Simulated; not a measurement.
## Zn: single-point calculation

The run: single-point calculation of Zn (P6₃/mmc, 2 atoms in the cell). Method and program: DFT, r2SCAN, plane waves, PAW, no spin polarisation.

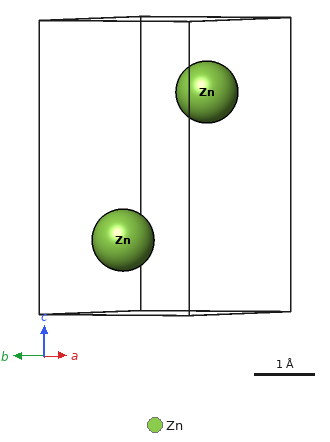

*The input geometry (ball-and-stick view of the cell of the calculation, set on other vectors, seen at an oblique angle).*

### Input file
```yaml
crystal:
  lattice:
    - [1.2977901856, -2.2478385389, 0.0]
    - [1.2977901855, 2.2478385389, 0.0]
    - [0.0, 0.0, 4.9867998218]
  atoms:
    - { symbol: Zn, position: [0.666666667, 0.333333333, 0.25] }
    - { symbol: Zn, position: [0.333333333, 0.666666667, 0.75] }
kpoints:
  mp_grid: { grid: [16, 16, 7] }
scf:
  occupations: { method: fermi_dirac, width: 0.08 }
hamiltonian:
  xc: r2scan
  pseudopotentials: { kind: paw }
output:
  forces: true
  stress: true
  eigenvalues: true
  write_density: true
  write_potential: true
  elf: true
  volumetric_format: npy
basis:
  ecutwfc: "300 eV"
```

Hardware: 2 threads of Arm Neoverse V2, 24 GiB of memory available, shared host.

Command:
```bash
dft run input.yaml --threads 2 --pin off --max-ram 4096MiB --backend cpu --events-out ev --progress --plain --runs-dir out
```

### Log
```
Warning: basis.ecutwfc = 300 eV is below the records' recommended 500 eV, and the density's cutoff is lower with it unless basis.ecutrho_ratio is high enough to keep the records' density cutoff: compare with a run at a higher cutoff
Engine: dft, aarch64-unknown-linux-gnu
Pseudopotentials: kind: paw
Pseudopotential: Zn, paw, valence charge 12, recommended cutoff 500 eV (meta_gga), Zn.paw
Functional definition: r2SCAN
  parameter k0 = 0.174
  parameter k1 = 0.065
  parameter a1 = 4.9479
  exchange = r2scan_x(k0 = k0, k1 = k1, a1 = a1)
  correlation = r2scan_c
Crystal: 2 atoms, lattice volume = 29.095 Å³
Basis set: ecut = 300 eV, 339 PW (Γ), exchange–correlation on 60×60×120 points (64 copies of the dense FFT grid, shifted against one another)
Bands: 16, of which v1, the nominal top of the filled ones, is band 12 counted from 1 (11 counted from 0)
Symmetry: 24 space group operations
Space group: P63/mmc (ITA 194), of the structure as read, at distance tolerance 3.1e-5 Å
k-points: 120 of 1792
Non-local potential: Zn, projectors of the file, l = 0: 2, l = 1: 2, l = 2: 3, l = 3: 1
PAW form: soft (Blöchl's): semilocal exchange-correlation on the pseudo side does not see the compensation charge
PAW frozen core: Zn, regenerated for the run's functional (the file was generated under x = pbe(κ = 0.804, μ = 0.2195149727645171), c = pbe(β = 0.06672455060314922))
PAW one-centre angular grid: Zn, 590 points (default); XC on 261 of its mesh's 2673 points in the sphere
Initial density: superposition of atomic densities (neutral atoms: chi_scale 0, normalization atom), corrected by the library's trained network
Initial wavefunctions: pseudopotential atomic-orbital guess
Functional: x = r2scan, c = r2scan; τ floored in thin density (d = 2e-4 eV/Å³)
SCF iter   1: F=—  HF=-6651.118673 eV  |F-HF|=—  |Δ(HF+E_count)|=         —  Δρ=2.01e-2  dr2=5.80e-2  dr2_τ=4.73e-3  ethr=1.77e-3  ⟨swp⟩=4.1  Hψ=9045  notcnv=0
preconditioner: auto → none  [metal: Δε(μ)=0.028 eV  Ē_g=14.356 eV  σ=0.080 eV  W_gap=0.09  n_scr=4 (ndim 8)  ℏωp=33.7 eV  f_vac=0.000  D(μ)=0.42/eV (n_scr^D=2)  sad-step TF]
SCF iter   2: F=—  HF=-6651.128196 eV  |F-HF|=—  |Δ(HF+E_count)|=   9.52e-3  Δρ=8.33e-3  dr2=1.14e-2  dr2_τ=1.15e-4  ethr=2.42e-4  ⟨swp⟩=3.0  Hψ=4736  notcnv=0
SCF iter   3: F=—  HF=-6651.125317 eV  |F-HF|=—  |Δ(HF+E_count)|=   2.88e-3  Δρ=4.14e-3  dr2=2.93e-3  dr2_τ=2.02e-5  ethr=4.74e-5  ⟨swp⟩=2.0  Hψ=3368  notcnv=0
SCF iter   4: F=—  HF=-6651.124159 eV  |F-HF|=—  |Δ(HF+E_count)|=   1.16e-3  Δρ=1.12e-3  dr2=1.30e-4  dr2_τ=9.53e-7  ethr=1.22e-5  ⟨swp⟩=2.0  Hψ=3184  notcnv=0
SCF iter   5: F=—  HF=-6651.124275 eV  |F-HF|=—  |Δ(HF+E_count)|=   1.15e-4  Δρ=2.19e-4  dr2=5.85e-6  dr2_τ=9.65e-9  ethr=5.43e-7  ⟨swp⟩=2.0  Hψ=3368  notcnv=0
SCF iter   6: F=—  HF=-6651.124280 eV  |F-HF|=—  |Δ(HF+E_count)|=   5.39e-6  Δρ=2.89e-5  dr2=1.54e-7  dr2_τ=1.74e-9  ethr=2.44e-8  ⟨swp⟩=2.0  Hψ=3343  notcnv=0
SCF iter   7: F=-6651.124280 eV  HF=-6651.124280 eV  |F-HF|=1.77e-9  |Δ(HF+E_count)|=   1.72e-7  Δρ=1.81e-6  dr2=5.07e-10  dr2_τ=1.49e-11  ethr=4.17e-10  ⟨swp⟩=7.1  Hψ=10973  notcnv=0
SCF 1 converged in 7 iterations: F = -6651.124280 eV  dr2 = 5.07e-10
  greatest PAW one-centre occupation: 0.980 electrons in one spin orbital (limit 2), on the Zn atom at site 1 (counted from 0), in its partial waves of l = 2
```

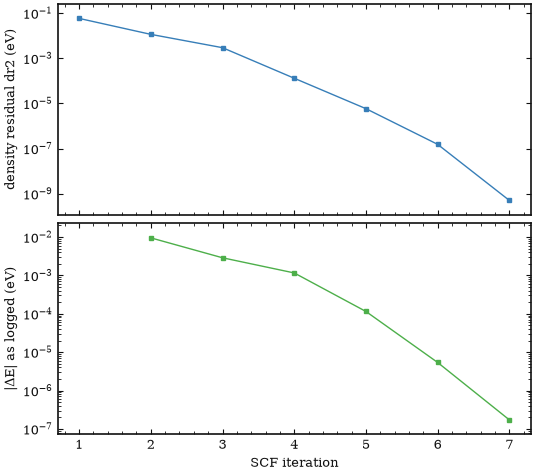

*Convergence of the self-consistent field: density residual dr2 and size of the energy change against the SCF iteration.*

The residual falls at every step.

```
SCF converged after 7 iterations
Free energy (F): -6651.124280 eV
Harris-Foulkes:  -6651.124280 eV  (|F-HF|=1.77e-9)
Internal energy: -6651.115410 eV  (E = F + TS)
E sigma→0 (E₀):  -6651.119845 eV
Entropy (-TS):   -0.008870 eV (-4.435 meV/atom)
Fermi energy:    11.507408 eV
--- Per-component energies (eV) ---
  E_band       = 97.774850
  E_kinetic    = 261.699230
  E_local      = -3037.040928  (includes V_loc(G=0)·N_el)
  E_nonlocal   = 1232.509048
  E_hartree    = 1280.669924
  E_xc         = -249.462106
  E_vxc        = -109.973738  (∫ρ·V_xc dr)
  E_paw        = -3696.623395  (= ΣΔE_a)
  E_vpaw       = -817.163014  (= ΣTr[D̂ρ^β])
  E_aug_tail   = -0.001244  (compensation charges beyond the density's cutoff)
  E_vtau       = 6.406037  (kinetic-family band-sum trace: ∫τ·v_τ [+ j·A + Jᵃ·Aᵃ] dr)
  E_ewald      = -2442.500702
  E_core_change = -0.365237  (= ΣΔE_core)
  E_smearing   = -0.008870  (= −TS)
  E_closure    = -0.000000  (closes the sum)
  Σ components = -6651.124280   (vs F -6651.124280, Δ=0.00e0)
--- Forces (eV/Å), atoms counted from 1 ---
  atom   1  Zn    -0.00000000     0.00000000     0.00000000
  atom   2  Zn     0.00000000    -0.00000000     0.00000000
  max |Σ_I F_I| component: 3.70e-17 eV/Å
--- Stress (GPa, compression-positive) ---
        2.424177      -0.000000       0.000000
       -0.000000       2.424177       0.000000
        0.000000       0.000000      -1.732931
  P = ⅓ Tr σ = 1.0385 GPa (10.385 kbar)
--- Band table (eV; the first three rows and the last of 120) ---
  k-point 0: bands = ["0.3322", "2.2439", "3.0677", "3.3640", "3.3640", "3.4050", "3.4050", "3.8262", "3.8262", "4.0219", "4.0219", "7.3970", "8.0524", "25.0501", "29.1732", "31.3462"]
  k-point 1: bands = ["0.4548", "2.2225", "3.0701", "3.3599", "3.3599", "3.3992", "3.3992", "3.8291", "3.8291", "4.0031", "4.0031", "5.9643", "9.7730", "23.1248", "31.0941", "31.4663"]
  k-point 2: bands = ["0.8127", "2.1275", "3.1066", "3.3604", "3.3604", "3.3876", "3.3876", "3.8609", "3.8609", "3.9816", "3.9816", "4.5898", "12.0300", "20.1875", "31.8412", "31.8412"]
  k-point 119: bands = ["3.0602", "3.0863", "3.1864", "3.1951", "3.3416", "3.3925", "3.5764", "3.6152", "3.9692", "3.9949", "11.6606", "12.3346", "13.7594", "14.0785", "14.9865", "15.0940"]
```

### File rho_z.tsv
```
# z_ang	rho[e/angstrom^3]
# format = dft-planar-average/11
# lattice	1.297790186	-2.247838539	0.000000000
# lattice	1.297790186	2.247838539	0.000000000
# lattice	0.000000000	0.000000000	4.986799822
# sites	2
# site	30	1.297790186	-0.749279513	1.246699955
# site	30	1.297790186	0.749279513	3.740099866
0.000000	1.458453e-1
0.166227	1.563018e-1
0.332453	1.916279e-1
0.498680	2.715125e-1
0.664907	4.321927e-1
0.831133	8.166169e-1
0.997360	1.648784e0
1.163587	2.596627e0
1.329813	2.596627e0
1.496040	1.648784e0
1.662267	8.166169e-1
1.828493	4.321927e-1
1.994720	2.715125e-1
2.160947	1.916279e-1
2.327173	1.563018e-1
2.493400	1.458453e-1
2.659627	1.563018e-1
2.825853	1.916279e-1
2.992080	2.715125e-1
3.158307	4.321927e-1
3.324533	8.166169e-1
3.490760	1.648784e0
3.656987	2.596627e0
3.823213	2.596627e0
3.989440	1.648784e0
4.155667	8.166169e-1
4.321893	4.321927e-1
4.488120	2.715125e-1
4.654347	1.916279e-1
4.820573	1.563018e-1
```

### File v_z.tsv
```
# z_ang	v_es[eV]	v_tot[eV]
# format = dft-planar-average/11
# xc	r2scan
# density_cutoff_ev	1200
# datasets	Zn=:simpson_from_first_knot:soft:shift=0
# lattice	1.297790186	-2.247838539	0.000000000
# lattice	1.297790186	2.247838539	0.000000000
# lattice	0.000000000	0.000000000	4.986799822
# sites	2
# site	30	1.297790186	-0.749279513	1.246699955
# site	30	1.297790186	0.749279513	3.740099866
0.000000	1.217944e1	3.150645e0
0.166227	1.189355e1	2.668013e0
0.332453	1.057930e1	9.046526e-1
0.498680	7.673355e0	-2.961656e0
0.664907	4.044614e0	-8.027982e0
0.831133	6.203265e-1	-1.310184e1
0.997360	-2.099153e0	-1.718573e1
1.163587	-3.600804e0	-1.939383e1
1.329813	-3.600804e0	-1.939383e1
1.496040	-2.099153e0	-1.718573e1
1.662267	6.203265e-1	-1.310184e1
1.828493	4.044614e0	-8.027982e0
1.994720	7.673355e0	-2.961656e0
2.160947	1.057930e1	9.046526e-1
2.327173	1.189355e1	2.668013e0
2.493400	1.217944e1	3.150645e0
2.659627	1.189355e1	2.668013e0
2.825853	1.057930e1	9.046526e-1
2.992080	7.673355e0	-2.961656e0
3.158307	4.044614e0	-8.027982e0
3.324533	6.203265e-1	-1.310184e1
3.490760	-2.099153e0	-1.718573e1
3.656987	-3.600804e0	-1.939383e1
3.823213	-3.600804e0	-1.939383e1
3.989440	-2.099153e0	-1.718573e1
4.155667	6.203265e-1	-1.310184e1
4.321893	4.044614e0	-8.027982e0
4.488120	7.673355e0	-2.961656e0
4.654347	1.057930e1	9.046526e-1
4.820573	1.189355e1	2.668013e0
```

### Summary

```tsv
quantity	value
outcome	converged
space group (tolerance 0.01 Å)	P6₃/mmc (194)
electrons treated	24
free energy	−6651.1243 eV
Fermi energy	11.507 eV
pressure	1.04 GPa
largest force (length of the vector)	under 0.001 eV/Å
wall time	2.6 s (CPU time 4.8 s)
peak memory	0.3 GiB
```

Settings chosen away from the usual ones: basis.ecutwfc = "300 eV". These settings are looser than, or depart from, a standard set-up, so the numbers are not reference values for this system. The program warns: the cutoff is below the recommended one.
